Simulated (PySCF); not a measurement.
Run report: Si$_{3}$H$_{3}$SOF$_{3}$, geometry relaxation

- system: Si$_{3}$H$_{3}$SOF$_{3}$, SMILES F[Si](F)(F)O[Si]S[SiH3]
- method: PBE0-D3(BJ)/def2-SVP geometry optimisation, gas phase (PySCF 2.14.0)

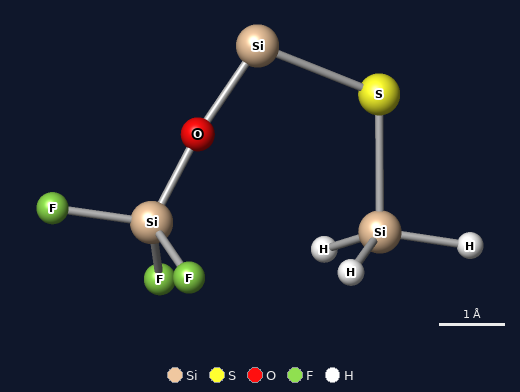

Fig. 1: The input geometry (ball-and-stick view, seen at a tilt). Bond lengths as drawn: F–Si 1.57 to 1.59 Å, H–Si 1.44 to 1.47 Å, O–Si 1.55 to 1.67 Å and S–Si 2.17 to 2.19 Å.

Key numbers:

| quantity | value |
| --- | --- |
| outcome | converged |
| total energy | −1641.978908 hartree |
| dipole moment | 0.54 D |
| point group | C1 |
| hardware | 1 CPU thread, shared host |
| wall time | 3.6 min |
| peak memory | 0.71 GiB |

The input:
```
{"job": {"xc": "PBE0", "basis": "def2-SVP", "d3": "d3bj", "grid": 2, "kind": "geom", "shake": 0.01}, "charge": 0, "multiplicity": 1}
Si    -0.212698    -1.407086     2.076315
S     -2.002877    -0.290040     1.505884
Si    -1.761780     0.859510    -0.315607
O      0.904325    -0.992879     0.900913
Si     1.806868    -0.504034    -0.266216
F      2.231755     1.013210    -0.053672
F      3.130870    -1.371646    -0.318833
F      1.131482    -0.587557    -1.676146
H     -2.960836     1.660482    -0.269082
H     -1.686607    -0.078968    -1.409473
H     -0.547815     1.670508    -0.163783
```

The first line tells a small driver script what to run in PySCF; the rest is the geometry in Å.

Run as:
```bash
OMP_NUM_THREADS=1 python <driver script> task.json out
```

Output:
```
step   0  E = -1641.96963638  max force = 0.037424
step   1  E = -1641.97766371  max force = 0.006967
step   2  E = -1641.97803959  max force = 0.002889
step   3  E = -1641.97814625  max force = 0.002104
step   4  E = -1641.97824521  max force = 0.003293
step   5  E = -1641.97837682  max force = 0.003153
step   6  E = -1641.97857656  max force = 0.002195
step   7  E = -1641.97868260  max force = 0.001439
step   8  E = -1641.97873178  max force = 0.001022
step   9  E = -1641.97878886  max force = 0.000486
step  10  E = -1641.97882237  max force = 0.000396
step  11  E = -1641.97885343  max force = 0.000850
step  12  E = -1641.97888309  max force = 0.000616
step  13  E = -1641.97889902  max force = 0.000349
step  14  E = -1641.97890762  max force = 0.000301
optimisation converged
```

Trajectory as extended XYZ (Å, eV, eV/Å), 15 frames, from step=0 to step=14:
```
11
Properties=species:S:1:pos:R:3:forces:R:3 step=0 energy=-44680.26961
Si   -0.2127   -1.4071    2.0763   -0.6320   0.1406   0.1900
S    -2.0029   -0.2900    1.5059    0.2637  -0.3769   0.3300
Si   -1.7618    0.8595   -0.3156    0.4019  -0.4304   1.1777
O     0.9043   -0.9929    0.9009   -1.4171  -0.6020   1.3721
Si    1.8069   -0.5040   -0.2662    1.9244   0.8918  -0.6433
F     2.2318    1.0132   -0.0537    0.0897   0.3228   0.0718
F     3.1309   -1.3717   -0.3188    0.3988  -0.2634  -0.0771
F     1.1315   -0.5876   -1.6762   -0.7037  -0.1770  -1.1142
H    -2.9608    1.6605   -0.2691   -0.7060   0.5984  -0.2914
H    -1.6866   -0.0790   -1.4095    0.0227  -0.3828  -0.8436
H    -0.5478    1.6705   -0.1638    0.3576   0.2789  -0.1719
11
Properties=species:S:1:pos:R:3:forces:R:3 step=1 energy=-44680.48804
Si   -0.1634   -1.3184    2.1146    0.3192  -0.0794  -0.0256
S    -2.0659   -0.4703    1.5868   -0.0689   0.0975  -0.1165
Si   -1.8088    0.6749   -0.2367    0.0498  -0.0091   0.0257
O     0.8758   -0.8258    0.8684   -0.3579  -0.0871   0.3583
Si    1.8745   -0.3511   -0.2915   -0.0009   0.0313  -0.2427
F     2.3016    1.1705   -0.0786    0.0141  -0.0281  -0.0430
F     3.1984   -1.2353   -0.3442   -0.0306   0.0153   0.0471
F     1.1426   -0.4950   -1.7045    0.1314   0.0697  -0.0138
H    -3.0106    1.5445   -0.3308   -0.0196   0.0458   0.0036
H    -1.7412   -0.2252   -1.4168    0.0120  -0.0545  -0.0141
H    -0.5706    1.5039   -0.1554   -0.0486  -0.0015   0.0208
11
Properties=species:S:1:pos:R:3:forces:R:3 step=2 energy=-44680.49827
Si   -0.1620   -1.3195    2.1258    0.1271  -0.0379  -0.0219
S    -2.0685   -0.4766    1.5796   -0.0621   0.0474  -0.0154
Si   -1.7921    0.6769   -0.2329   -0.0122  -0.0405   0.0170
O     0.8514   -0.8234    0.8677   -0.1485   0.0027   0.0542
Si    1.8503   -0.3527   -0.3003    0.0548   0.0058  -0.0960
F     2.2739    1.1715   -0.1038   -0.0166   0.0139  -0.0127
F     3.1803   -1.2279   -0.3164   -0.0053  -0.0348   0.0214
F     1.1579   -0.5077   -1.7308    0.0473   0.0271   0.0595
H    -3.0020    1.5365   -0.3484    0.0070   0.0070  -0.0041
H    -1.6860   -0.2270   -1.4102    0.0092  -0.0037   0.0007
H    -0.5706    1.5227   -0.1187   -0.0006   0.0129  -0.0027
11
Properties=species:S:1:pos:R:3:forces:R:3 step=3 energy=-44680.50117
Si   -0.1655   -1.3230    2.1117    0.0285  -0.0162   0.0188
S    -2.0740   -0.4529    1.5931   -0.0118  -0.0013   0.0186
Si   -1.8085    0.6680   -0.2384    0.0046  -0.0172   0.0148
O     0.8377   -0.8138    0.8552   -0.0731   0.0539  -0.1082
Si    1.8629   -0.3454   -0.2952    0.0718  -0.0099   0.0276
F     2.3161    1.1667   -0.0736   -0.0256   0.0023   0.0140
F     3.1702   -1.2546   -0.2921    0.0096  -0.0135   0.0033
F     1.2043   -0.4602   -1.7432   -0.0331  -0.0132   0.0337
H    -3.0095    1.5407   -0.3554    0.0092  -0.0113  -0.0121
H    -1.7213   -0.2592   -1.3999    0.0115   0.0096  -0.0011
H    -0.5800    1.5064   -0.1508    0.0083   0.0169  -0.0094
11
Properties=species:S:1:pos:R:3:forces:R:3 step=4 energy=-44680.50387
Si   -0.1687   -1.3173    2.1112   -0.0478  -0.0161   0.0388
S    -2.0843   -0.4562    1.5923    0.0041  -0.0130   0.0531
Si   -1.7951    0.6684   -0.2317    0.0128  -0.0027  -0.0050
O     0.8142   -0.8045    0.8433    0.0000   0.0778  -0.1694
Si    1.8528   -0.3472   -0.3013    0.0610  -0.0290   0.1064
F     2.2982    1.1688   -0.0909   -0.0019  -0.0097   0.0186
F     3.1571   -1.2608   -0.2693    0.0098   0.0180  -0.0164
F     1.2103   -0.4747   -1.7537   -0.0442  -0.0253  -0.0087
H    -3.0082    1.5183   -0.3840   -0.0032  -0.0174  -0.0084
H    -1.6554   -0.2579   -1.3889    0.0041   0.0156  -0.0009
H    -0.5883    1.5358   -0.1157    0.0053   0.0017  -0.0083
11
Properties=species:S:1:pos:R:3:forces:R:3 step=5 energy=-44680.50745
Si   -0.1754   -1.3104    2.1008   -0.0757  -0.0211   0.0585
S    -2.0969   -0.4461    1.6049    0.0299  -0.0139   0.0523
Si   -1.7884    0.6652   -0.2238    0.0205   0.0224  -0.0288
O     0.7835   -0.7895    0.8180    0.0268   0.0690  -0.1621
Si    1.8517   -0.3475   -0.3056    0.0195  -0.0362   0.1366
F     2.3023    1.1657   -0.0889    0.0222  -0.0097   0.0155
F     3.1452   -1.2753   -0.2470    0.0108   0.0369  -0.0238
F     1.2285   -0.4721   -1.7656   -0.0308  -0.0270  -0.0505
H    -3.0172    1.4819   -0.4212   -0.0158  -0.0179  -0.0004
H    -1.5925   -0.2674   -1.3675   -0.0038   0.0073   0.0000
H    -0.6085    1.5681   -0.0927   -0.0035  -0.0098   0.0028
11
Properties=species:S:1:pos:R:3:forces:R:3 step=6 energy=-44680.51288
Si   -0.1834   -1.2951    2.0692   -0.0865  -0.0334   0.0828
S    -2.1145   -0.4174    1.6361    0.0804  -0.0124   0.0261
Si   -1.7945    0.6665   -0.2081    0.0134   0.0470  -0.0624
O     0.7261   -0.7598    0.7538    0.0245   0.0466  -0.0997
Si    1.8657   -0.3555   -0.3130   -0.0407  -0.0238   0.1129
F     2.3363    1.1475   -0.0742    0.0407   0.0039   0.0011
F     3.1342   -1.3115   -0.1925    0.0122   0.0263  -0.0154
F     1.2991   -0.4718   -1.7960    0.0017  -0.0111  -0.0774
H    -3.0642    1.3931   -0.4827   -0.0249  -0.0133   0.0113
H    -1.4891   -0.2746   -1.3199   -0.0140  -0.0063  -0.0006
H    -0.6832    1.6513   -0.0613   -0.0068  -0.0235   0.0215
11
Properties=species:S:1:pos:R:3:forces:R:3 step=7 energy=-44680.51577
Si   -0.1855   -1.2942    2.0452   -0.0639  -0.0140   0.0740
S    -2.1079   -0.3806    1.6648    0.0628  -0.0232   0.0024
Si   -1.8064    0.6603   -0.2091    0.0065   0.0463  -0.0550
O     0.6935   -0.7410    0.7127    0.0260   0.0118  -0.0599
Si    1.8787   -0.3525   -0.3093   -0.0466  -0.0125   0.0632
F     2.3794    1.1333   -0.0284    0.0348   0.0082  -0.0125
F     3.1213   -1.3394   -0.1679    0.0022   0.0092  -0.0037
F     1.3522   -0.4315   -1.8101    0.0249   0.0076  -0.0495
H    -3.0948    1.3463   -0.5022   -0.0176  -0.0063   0.0156
H    -1.4802   -0.3013   -1.2974   -0.0168  -0.0103   0.0036
H    -0.7180    1.6733   -0.0870   -0.0122  -0.0168   0.0218
11
Properties=species:S:1:pos:R:3:forces:R:3 step=8 energy=-44680.51711
Si   -0.1733   -1.2800    1.9977    0.0052   0.0131   0.0305
S    -2.0863   -0.3320    1.6980    0.0193  -0.0313  -0.0394
Si   -1.8594    0.6641   -0.2149   -0.0171   0.0139  -0.0093
O     0.6602   -0.7072    0.6364   -0.0156  -0.0237   0.0116
Si    1.9265   -0.3606   -0.2998   -0.0088   0.0132  -0.0454
F     2.4799    1.0938    0.0415    0.0178   0.0190  -0.0221
F     3.1157   -1.4022   -0.1005   -0.0284  -0.0170   0.0041
F     1.4943   -0.3895   -1.8339    0.0221   0.0157   0.0526
H    -3.1929    1.2643   -0.4982    0.0065   0.0116   0.0078
H    -1.5066   -0.3127   -1.2811   -0.0019  -0.0079   0.0023
H    -0.8256    1.7348   -0.1338    0.0009  -0.0064   0.0075
11
Properties=species:S:1:pos:R:3:forces:R:3 step=9 energy=-44680.51866
Si   -0.1732   -1.2848    2.0194    0.0250   0.0146   0.0050
S    -2.0895   -0.3588    1.6781   -0.0085  -0.0189  -0.0190
Si   -1.8543    0.6633   -0.2194   -0.0026   0.0023   0.0112
O     0.6847   -0.7191    0.6714   -0.0242   0.0054  -0.0050
Si    1.9197   -0.3555   -0.2989   -0.0095  -0.0063  -0.0173
F     2.4669    1.1073    0.0176   -0.0028  -0.0016  -0.0108
F     3.1241   -1.3840   -0.1264   -0.0003  -0.0195   0.0100
F     1.4520   -0.3980   -1.8219    0.0110   0.0232   0.0221
H    -3.1707    1.3103   -0.4778    0.0063   0.0046   0.0028
H    -1.5406   -0.3068   -1.3038    0.0039  -0.0051   0.0022
H    -0.7865    1.6988   -0.1269    0.0017   0.0013  -0.0013
11
Properties=species:S:1:pos:R:3:forces:R:3 step=10 energy=-44680.51957
Si   -0.1708   -1.2752    2.0167    0.0132   0.0088   0.0102
S    -2.0936   -0.3642    1.6755   -0.0139  -0.0184  -0.0034
Si   -1.8566    0.6620   -0.2190    0.0022  -0.0063   0.0015
O     0.6746   -0.7071    0.6617   -0.0040   0.0204  -0.0148
Si    1.9210   -0.3550   -0.2989    0.0102  -0.0104  -0.0017
F     2.4826    1.1018    0.0198   -0.0040  -0.0067   0.0016
F     3.1105   -1.3989   -0.1152   -0.0026  -0.0116   0.0056
F     1.4672   -0.3892   -1.8255   -0.0059   0.0121   0.0039
H    -3.1774    1.2967   -0.4851    0.0050   0.0035   0.0009
H    -1.5252   -0.3058   -1.3006   -0.0028   0.0048  -0.0004
H    -0.7998    1.7078   -0.1181    0.0027   0.0039  -0.0036
11
Properties=species:S:1:pos:R:3:forces:R:3 step=11 energy=-44680.52042
Si   -0.1603   -1.2449    2.0117    0.0054   0.0006   0.0064
S    -2.1005   -0.3770    1.6683   -0.0266  -0.0084   0.0084
Si   -1.8707    0.6566   -0.2238    0.0131  -0.0171  -0.0006
O     0.6571   -0.6714    0.6402    0.0032   0.0366   0.0013
Si    1.9327   -0.3537   -0.2941    0.0437  -0.0235   0.0095
F     2.5458    1.0773    0.0456   -0.0052  -0.0109   0.0220
F     3.0724   -1.4496   -0.0958    0.0015   0.0202  -0.0128
F     1.5079   -0.3501   -1.8283   -0.0290  -0.0155  -0.0206
H    -3.2018    1.2667   -0.4947    0.0002   0.0016  -0.0033
H    -1.5141   -0.3043   -1.3038   -0.0088   0.0125  -0.0044
H    -0.8359    1.7230   -0.1139    0.0025   0.0039  -0.0059
11
Properties=species:S:1:pos:R:3:forces:R:3 step=12 energy=-44680.52122
Si   -0.1599   -1.2410    2.0217    0.0040  -0.0060   0.0038
S    -2.1063   -0.3925    1.6598   -0.0125   0.0000   0.0066
Si   -1.8658    0.6561   -0.2225    0.0101  -0.0096  -0.0034
O     0.6645   -0.6724    0.6529   -0.0035   0.0317   0.0029
Si    1.9288   -0.3540   -0.2962    0.0274  -0.0190   0.0139
F     2.5366    1.0819    0.0314    0.0005  -0.0062   0.0138
F     3.0773   -1.4418   -0.1051   -0.0031   0.0133  -0.0116
F     1.4864   -0.3611   -1.8257   -0.0140  -0.0103  -0.0176
H    -3.1921    1.2767   -0.4926   -0.0031  -0.0002  -0.0021
H    -1.5113   -0.2958   -1.3108   -0.0065   0.0065  -0.0040
H    -0.8257    1.7167   -0.1015    0.0007  -0.0003  -0.0022
11
Properties=species:S:1:pos:R:3:forces:R:3 step=13 energy=-44680.52166
Si   -0.1576   -1.2327    2.0288    0.0023  -0.0036  -0.0013
S    -2.1089   -0.3999    1.6554   -0.0056   0.0019   0.0005
Si   -1.8663    0.6502   -0.2262    0.0053   0.0009   0.0003
O     0.6682   -0.6636    0.6610   -0.0017   0.0180   0.0073
Si    1.9299   -0.3506   -0.2936    0.0076  -0.0121   0.0030
F     2.5504    1.0783    0.0404    0.0016  -0.0004   0.0062
F     3.0720   -1.4473   -0.1178    0.0003   0.0062  -0.0036
F     1.4763   -0.3465   -1.8202   -0.0025  -0.0068  -0.0081
H    -3.1895    1.2802   -0.4908   -0.0029  -0.0021  -0.0017
H    -1.5225   -0.2999   -1.3192   -0.0020  -0.0010  -0.0010
H    -0.8196    1.7044   -0.1064   -0.0023  -0.0009  -0.0015
11
Properties=species:S:1:pos:R:3:forces:R:3 step=14 energy=-44680.52189
Si   -0.1550   -1.2225    2.0308    0.0011  -0.0051  -0.0051
S    -2.1120   -0.4054    1.6509    0.0051   0.0041  -0.0037
Si   -1.8715    0.6495   -0.2287   -0.0040   0.0009   0.0013
O     0.6697   -0.6539    0.6616   -0.0052   0.0102   0.0155
Si    1.9354   -0.3518   -0.2913   -0.0059  -0.0020  -0.0088
F     2.5639    1.0735    0.0426    0.0011   0.0014  -0.0022
F     3.0715   -1.4542   -0.1134    0.0010  -0.0003   0.0009
F     1.4825   -0.3490   -1.8185    0.0052  -0.0007   0.0041
H    -3.1984    1.2721   -0.4930   -0.0004  -0.0018  -0.0018
H    -1.5222   -0.2952   -1.3245    0.0019  -0.0048   0.0006
H    -0.8316    1.7098   -0.1052    0.0000  -0.0020  -0.0007
```

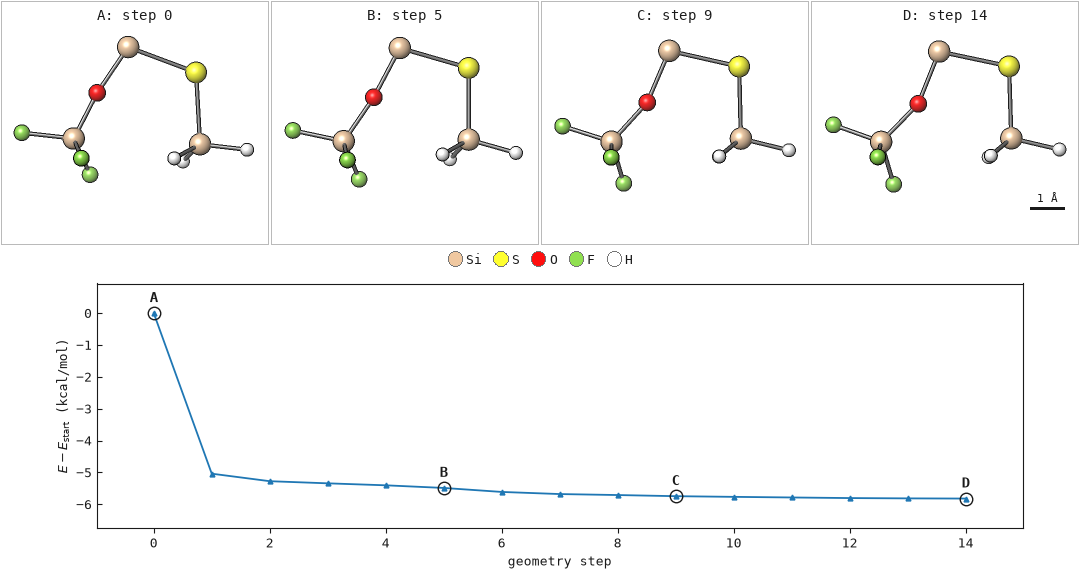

Fig. 2: Frames of the relaxation (ball-and-stick view, seen at a tilt) above the curves, on which the letters mark them (steps are counted from 0).

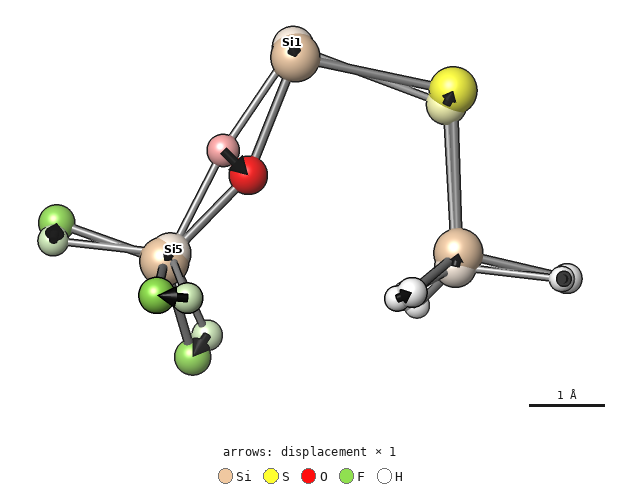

Fig. 3: Start (faint) and end (solid) with the displacements as black arrows, at true length (ball-and-stick view, seen at a tilt). The two geometries are laid on each other by the best rigid fit. The atom that moves furthest after the best rigid fit is O4 (0.47 Å). Largest moves by element: O 0.47 Å, F 0.42 Å, H 0.25 Å, S 0.21 Å, Si 0.18 Å. Among the contacts that change: O4–Si5 1.554 → 1.613 Å, Si3–H10 1.443 → 1.488 Å, Si1–S2 2.186 → 2.154 Å, Si5–F8 1.566 → 1.593 Å. Among the angles that change: Si1–O4–Si5 173.1° → 157.1°, Si1–S2–Si3 113.5° → 103.7°, H9–Si3–H10 115.4° → 110.1°. Over 14 geometry steps the energy falls by 5.82 kcal/mol. The largest force component goes from 1.9 to 0.015 eV/Å. (Atoms are counted from 1 in the order of the input.)

Hardware used: one thread of Arm Neoverse V1. The machine was shared with other jobs.
